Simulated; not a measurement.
# VSi₂N₄ monolayer from above and from the side

VSi₂N₄ monolayer; a = 2.862 Å in the plane. This is the relaxed structure, by r²SCAN with D4 dispersion.

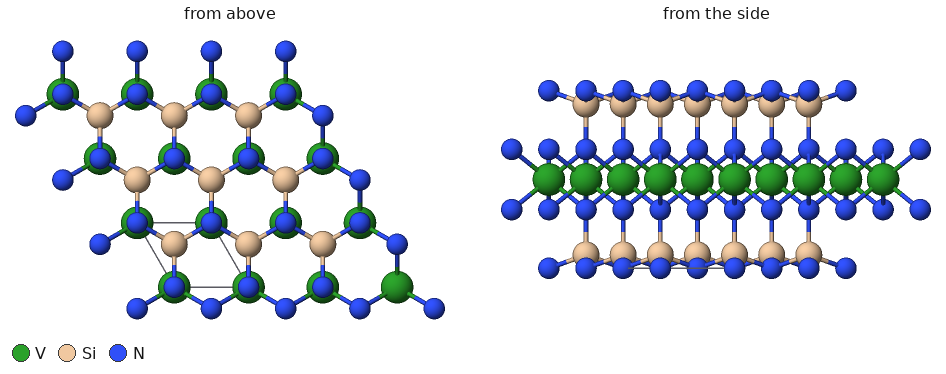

From bottom to top the planes hold N, Si, N, V, N, Si, N, and the layer measures 6.84 Å from the lowest to the highest nuclei. Each V has six N neighbours, 2.02 Å away, at the corners of a trigonal prism. Each Si has four N neighbours, 1.73–1.74 Å away, at the corners of a tetrahedron. Seen from above, the lower neighbours of V hide right under the upper ones, as in any trigonal prism that stands upright.

The run (cell relaxation, r2SCAN-D4, spin-polarised, VSi2N4, 7 atoms, k-mesh 12×12×1, cutoff 500 eV) took 3.1 min on 4 threads of Arm Neoverse V2, shared host.
